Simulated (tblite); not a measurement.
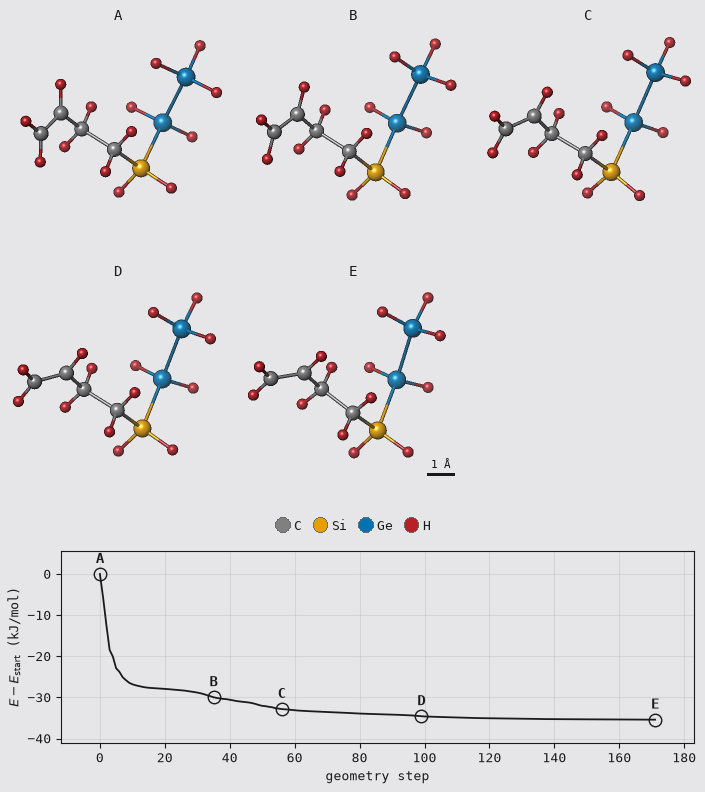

Frames of a relaxation of C$_{4}$H$_{14}$Ge$_{2}$Si, marked on the history of the run. The picture is a ball-and-stick view, seen at a tilt.

The calculation used GFN2-xTB geometry optimisation, gas phase in tblite 0.8.0. 

### Describe the path.

An H atom moves most after the best rigid fit: 1.38 Å. Largest moves by element: H 1.38 Å, C 0.51 Å, Ge 0.37 Å, Si 0.25 Å. Near-neighbour distances that change, for instance: Ge–H 1.558 → 1.501 Å, Ge–Si 2.308 → 2.354 Å, Ge–H 1.539 → 1.504 Å, C–C 1.342 → 1.320 Å. Bond angles that change, for instance: H–Ge–H 109.6° → 99.9°, Si–Ge–Ge 108.7° → 117.3°, Ge–Ge–H 109.3° → 116.0°. Among other motions, groups turn about C–C by about 50°. After 171 geometry steps the energy has fallen by 35.4 kJ/mol. Cost: 2.9 s on 1 thread of Arm Neoverse N1 (shared host). From step 0 to 35: an H atom moves most (0.37 Å), energy −30.0 kJ/mol. From step 35 to 56: an H atom moves most (0.46 Å), energy −2.88 kJ/mol. From step 56 to 99: an H atom moves most (0.42 Å), energy −1.75 kJ/mol. From step 99 to 171: an H atom moves most (0.27 Å), energy −0.83 kJ/mol.
